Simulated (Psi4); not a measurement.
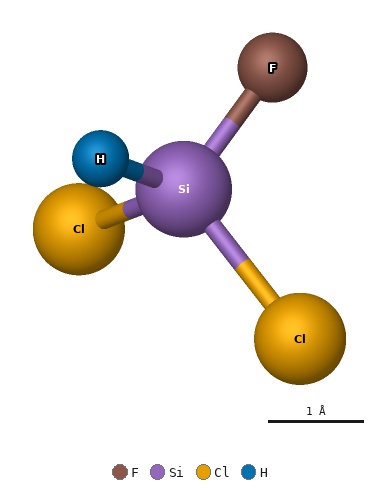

The structure as given in the input (ball-and-stick view, seen at a tilt).

Single-point calculation, with input and output: SiHCl2F (charge −1)

- system: SiHCl2F, charge −1, multiplicity 2
- method: wB97X-D/def2-SVPD, UKS (Psi4 1.11)

The geometry was optimised with wB97X-D/def2-SVPD.

## Log
```
Psi4 1.11 release

   => Loading Basis Set <=

    Name: DEF2-SVPD
    Role: ORBITAL
    Keyword: BASIS

   => WB97X-D: Empirical Dispersion <=

    Chai and Head-Gordon Dispersion Correction

        s6 =       1.000000

         ---------------------------------------------------------
                                   SCF
                              UKS Reference
                        1 Threads,   1525 MiB Core
         ---------------------------------------------------------

  ==> Geometry <==

    Molecular point group: c1
    Full point group: C1

    Geometry (in Angstrom), charge = -1, multiplicity = 2:

       Center              X                  Y                   Z               Mass
    ------------   -----------------  -----------------  -----------------  -----------------
         F            0.467326103130    -0.799562347651     1.576404091747    18.998403162730
         SI           0.558007103130    -0.151694347651     0.095590091747    27.976926534650
         CL          -0.084717896870     1.787256652349     0.215923091747    34.968852682000
         CL          -0.671758896870    -1.225394347651    -1.138083908253    34.968852682000
         H            1.948108103130    -0.211674347651    -0.373647908253     1.007825032230

  Running in c1 symmetry.

  Rotational constants: A =      0.15678  B =      0.08065  C =      0.05772 [cm^-1]
  Rotational constants: A =   4700.24814  B =   2417.86006  C =   1730.49672 [MHz]
  Nuclear repulsion =  277.428794365117028

  Charge       = -1
  Multiplicity = 2
  Electrons    = 59
  Nalpha       = 30
  Nbeta        = 29

  ==> Algorithm <==

  SCF Algorithm Type is DF.
  DIIS enabled.
  MOM disabled.
  Fractional occupation disabled.
  Guess Type is SAD.
  Energy threshold   = 1.00e-06
  Density threshold  = 1.00e-06
  Integral threshold = 1.00e-12

  ==> Primary Basis <==

  Basis Set: DEF2-SVPD
    Blend: DEF2-SVPD
    Number of shells: 45
    Number of basis functions: 109
    Number of Cartesian functions: 117
    Spherical Harmonics?: true
    Max angular momentum: 2

  ==> DFT Potential <==

   => LibXC <=

    Version 7.1.2

   => Composite Functional: WB97X-D <=

    wB97X-D Hyb-GGA Exchange-Correlation Functional

    Deriv               =              1
    GGA                 =           TRUE
    Meta                =          FALSE

    Exchange Hybrid     =           TRUE
    MP2 Hybrid          =          FALSE

   => Exchange-Correlation Functionals <=

    1.0000   wB97X-D range-separated functional

   => Exact (HF) Exchange <=

    0.7780            HF,LR [omega = 0.2000]
    0.2220               HF

   => LibXC Density Thresholds  <==

    XC_HYB_GGA_XC_WB97X_D:  1.00E-14

   => Molecular Quadrature <=

    Radial Scheme          =       TREUTLER
    Pruning Scheme         =           NONE
    Nuclear Scheme         =       TREUTLER

    Blocking Scheme        =         OCTREE
    BS radius alpha        =              1
    Pruning alpha          =              1
    Radial Points          =             75
    Spherical Points       =            302
    Total Points           =         108578
    Total Blocks           =            892
    Max Points             =            256
    Max Functions          =            106
    Weights Tolerance      =       1.00E-15

   => Loading Basis Set <=

    Name: (DEF2-SVPD AUX)
    Role: JKFIT
    Keyword: DF_BASIS_SCF

  ==> Integral Setup <==

  DFHelper Memory: AOs need 0.130 GiB; user supplied 0.833 GiB.
  SCF_SUBTYPE=INCORE selected. In-core MEM_DF algorithm will be used.
  Using in-core AOs.

  ==> MemDFJK: Density-Fitted J/K Matrices <==

    J tasked:                   Yes
    K tasked:                   Yes
    wK tasked:                  Yes
    Omega:                2.000E-01
    Memory [MiB]:               852
    Algorithm:                 Core
    Schwarz Cutoff:           1E-12
    Mask sparsity (%):       1.2962
    Fitting Condition:        1E-10

   => Auxiliary Basis Set <=

  Basis Set: (DEF2-SVPD AUX)
    Blend: DEF2-UNIVERSAL-JKFIT
    Number of shells: 145
    Number of basis functions: 479
    Number of Cartesian functions: 578
    Spherical Harmonics?: true
    Max angular momentum: 4

  Cached 100.0% of DFT collocation blocks in 0.285 [GiB].

  Minimum eigenvalue in the overlap matrix is 6.7271081118E-04.
  Reciprocal condition number of the overlap matrix is 9.3826534615E-05.
    Using symmetric orthogonalization.

  ==> Pre-Iterations <==

  SCF Guess: Superposition of Atomic Densities via on-the-fly atomic UHF (no occupation information).

   -------------------------
    Irrep   Nso     Nmo
   -------------------------
     A        109     109
   -------------------------
    Total     109     109
   -------------------------

  ==> Iterations <==

                           Total Energy        Delta E     RMS |[F,P]|

   @DF-UKS iter SAD: -1309.75262228740667   -1.30975e+03   0.00000e+00
   @DF-UKS iter   1: -1309.84537008103894   -9.27478e-02   4.53099e-03 DIIS/ADIIS
   @DF-UKS iter   2: -1309.86979682092920   -2.44267e-02   4.87153e-03 DIIS/ADIIS
   @DF-UKS iter   3: -1309.95981237092110   -9.00155e-02   6.58441e-04 DIIS/ADIIS
   @DF-UKS iter   4: -1309.96259283437689   -2.78046e-03   1.65632e-04 DIIS/ADIIS
   @DF-UKS iter   5: -1309.96376008664743   -1.16725e-03   9.81197e-05 DIIS
   @DF-UKS iter   6: -1309.96450808056215   -7.47994e-04   5.92518e-05 DIIS
   @DF-UKS iter   7: -1309.96500352646854   -4.95446e-04   3.89109e-05 DIIS
   @DF-UKS iter   8: -1309.96527658274977   -2.73056e-04   2.23142e-05 DIIS
   @DF-UKS iter   9: -1309.96536837840995   -9.17957e-05   1.57841e-05 DIIS
   @DF-UKS iter  10: -1309.96542912302243   -6.07446e-05   9.10803e-06 DIIS
   @DF-UKS iter  11: -1309.96544959085418   -2.04678e-05   3.97288e-06 DIIS
   @DF-UKS iter  12: -1309.96545316438710   -3.57353e-06   2.05609e-06 DIIS
   @DF-UKS iter  13: -1309.96545376076506   -5.96378e-07   1.36078e-06 DIIS
   @DF-UKS iter  14: -1309.96545407199892   -3.11234e-07   1.02849e-06 DIIS
   @DF-UKS iter  15: -1309.96545426573130   -1.93732e-07   7.99414e-07 DIIS
  Energy and wave function converged.

  ==> Post-Iterations <==

   Electrons on quadrature grid:
      Nalpha   =   29.9999860262 ; deviation = -1.397e-05
      Nbeta    =   28.9999850116 ; deviation = -1.499e-05
      Ntotal   =   58.9999710379 ; deviation = -2.896e-05

   @Spin Contamination Metric:   2.647614560E-03
   @S^2 Expected:                7.500000000E-01
   @S^2 Observed:                7.526476146E-01
   @S   Expected:                5.000000000E-01
   @S   Observed:                5.000000000E-01

    Orbital Energies [Eh]
    ---------------------

    Alpha Occupied:

       1A   -101.515145     2A   -101.515134     3A    -66.178624
       4A    -24.672483     5A     -9.421362     6A     -9.421361
       7A     -7.172528     8A     -7.172522     9A     -7.166860
      10A     -7.166857    11A     -7.166696    12A     -7.166670
      13A     -5.303568    14A     -3.652825    15A     -3.651671
      16A     -3.648801    17A     -1.129993    18A     -0.777052
      19A     -0.754537    20A     -0.497683    21A     -0.406534
      22A     -0.399614    23A     -0.396507    24A     -0.317696
      25A     -0.316017    26A     -0.270675    27A     -0.251803
      28A     -0.250744    29A     -0.241773    30A      0.062150

    Alpha Virtual:

      31A      0.204960    32A      0.205137    33A      0.234151
      34A      0.243749    35A      0.254797    36A      0.262152
      37A      0.268829    38A      0.278179    39A      0.288092
      40A      0.302594    41A      0.321728    42A      0.335493
      43A      0.364139    44A      0.383985    45A      0.393448
      46A      0.402954    47A      0.421520    48A      0.422684
      49A      0.431515    50A      0.458011    51A      0.472342
      52A      0.501164    53A      0.508333    54A      0.508914
      55A      0.516040    56A      0.520486    57A      0.535416
      58A      0.551815    59A      0.576449    60A      0.584837
      61A      0.597435    62A      0.607807    63A      0.623078
      64A      0.662884    65A      0.692645    66A      0.802714
      67A      0.807357    68A      0.827333    69A      0.851902
      70A      0.854363    71A      0.859184    72A      0.899268
      73A      0.976498    74A      0.981680    75A      1.047263
      76A      1.074920    77A      1.096113    78A      1.101948
      79A      1.117261    80A      1.155712    81A      1.212829
      82A      1.226853    83A      1.230323    84A      1.237565
      85A      1.239656    86A      1.239959    87A      1.289747
      88A      1.295298    89A      1.317499    90A      1.385146
      91A      1.400968    92A      1.448122    93A      1.468920
      94A      1.496369    95A      1.532782    96A      1.685606
      97A      1.719218    98A      1.803824    99A      1.845542
     100A      2.005747   101A      2.006946   102A      2.049417
     103A      2.354339   104A      2.457154   105A      3.573413
     106A      3.575124   107A      3.598204   108A      3.601384
     109A      3.772832

    Beta Occupied:

       1A   -101.514110     2A   -101.514100     3A    -66.176233
       4A    -24.671877     5A     -9.420060     6A     -9.420059
       7A     -7.170938     8A     -7.170933     9A     -7.165950
      10A     -7.165945    11A     -7.165511    12A     -7.165487
      13A     -5.300478    14A     -3.650812    15A     -3.648381
      16A     -3.646185    17A     -1.128581    18A     -0.769856
      19A     -0.748515    20A     -0.492297    21A     -0.402111
      22A     -0.398705    23A     -0.388955    24A     -0.311659
      25A     -0.308656    26A     -0.267207    27A     -0.249584
      28A     -0.246482    29A     -0.236547

    Beta Virtual:

      30A      0.211693    31A      0.232008    32A      0.235260
      33A      0.235751    34A      0.261085    35A      0.269032
      36A      0.276925    37A      0.282077    38A      0.296745
      39A      0.299519    40A      0.311038    41A      0.327582
      42A      0.351669    43A      0.367019    44A      0.385097
      45A      0.393259    46A      0.401245    47A      0.422918
      48A      0.428614    49A      0.433315    50A      0.459550
      51A      0.474534    52A      0.504772    53A      0.510034
      54A      0.513734    55A      0.521259    56A      0.529370
      57A      0.539086    58A      0.553167    59A      0.576592
      60A      0.592270    61A      0.600220    62A      0.609404
      63A      0.625197    64A      0.662830    65A      0.695056
      66A      0.807653    67A      0.811141    68A      0.831926
      69A      0.856227    70A      0.858842    71A      0.862472
      72A      0.901618    73A      0.980905    74A      0.984768
      75A      1.056390    76A      1.079231    77A      1.097150
      78A      1.103160    79A      1.118618    80A      1.161367
      81A      1.215516    82A      1.228901    83A      1.232677
      84A      1.239528    85A      1.242025    86A      1.242953
      87A      1.292880    88A      1.301067    89A      1.323896
      90A      1.389544    91A      1.406460    92A      1.455034
      93A      1.470552    94A      1.498861    95A      1.533983
      96A      1.688494    97A      1.722054    98A      1.806843
      99A      1.847342   100A      2.007283   101A      2.010668
     102A      2.056205   103A      2.356109   104A      2.464028
     105A      3.574404   106A      3.575500   107A      3.599120
     108A      3.602256   109A      3.774436

    Final Occupation by Irrep:
              A
    DOCC [    29 ]
    SOCC [     1 ]
    NA   [    30 ]
    NB   [    29 ]

  @DF-UKS Final Energy: -1309.96545426573130

   => Energetics <=

    Nuclear Repulsion Energy =            277.4287943651170281
    One-Electron Energy =               -2374.6965251163710491
    Two-Electron Energy =                 851.6422209727824111
    DFT Exchange-Correlation Energy =     -64.3387607726068893
    Empirical Dispersion Energy =          -0.0011837146528660
    VV10 Nonlocal Energy =                  0.0000000000000000
    Total Energy =                      -1309.9654542657312959

  UHF NO Occupations:
  HONO-2 :   28  A 1.9994798
  HONO-1 :   29  A 1.9994451
  HONO-0 :   30  A 1.0000000
  LUNO+0 :   31  A 0.0005549
  LUNO+1 :   32  A 0.0005202
  LUNO+2 :   33  A 0.0000990
  LUNO+3 :   34  A 0.0000763

Computation Completed

Properties will be evaluated at   0.000000,   0.000000,   0.000000 [a0]

Properties computed using the SCF density matrix

 Multipole Moments:

 ------------------------------------------------------------------------------------
     Multipole            Electronic (a.u.)      Nuclear  (a.u.)        Total (a.u.)
 ------------------------------------------------------------------------------------

 L = 1.  Multiply by 2.5417464519 to convert [e a0] to [Debye]
 Dipole X            :         -1.0468024            2.0901070            1.0433046
 Dipole Y            :         -0.4857995            0.0381778           -0.4476217
 Dipole Z            :          1.5347297           -0.9911305            0.5435992
 Magnitude           :                                                    1.2587096

 ------------------------------------------------------------------------------------

	total time  =         13 seconds =       0.22 minutes
```

## Standard output
```
wb97x-d energy: -1309.9654542657 Eh
```

This output came from the following input.

## The input (calc.py)
```python
import psi4

psi4.set_memory(1600000000)
psi4.set_num_threads(1)
psi4.set_output_file('psi4.out', False)

m = psi4.geometry("""
-1 2
F      0.037478    -0.695501     1.494487
Si     0.128159    -0.047633     0.013673
Cl    -0.514566     1.891318     0.134006
Cl    -1.101607    -1.121333    -1.220001
H      1.518260    -0.107613    -0.455565
units angstrom
symmetry c1
""")

psi4.set_options({
    'basis': 'def2-SVPD',
    'reference': 'uks',
})

result, w = psi4.energy("wb97x-d", molecule=m, return_wfn=True)
print(f'wb97x-d energy: {result:.10f} Eh')
```

Launch command:
```bash
python calc.py
```

## Summary

| quantity | value |
| --- | --- |
| outcome | converged |
| total energy | −1309.965454 hartree |
| dispersion energy | −0.001184 hartree |
| basis functions | 109 |
| ⟨S²⟩ | 0.753 |
| hardware | 1 thread of AMD EPYC (Zen 3), 32 GiB of memory available, shared host |
| wall time | 14 s |
| peak memory | 0.63 GiB |

## Remarks

Further notes kept with the run: unbound anion.
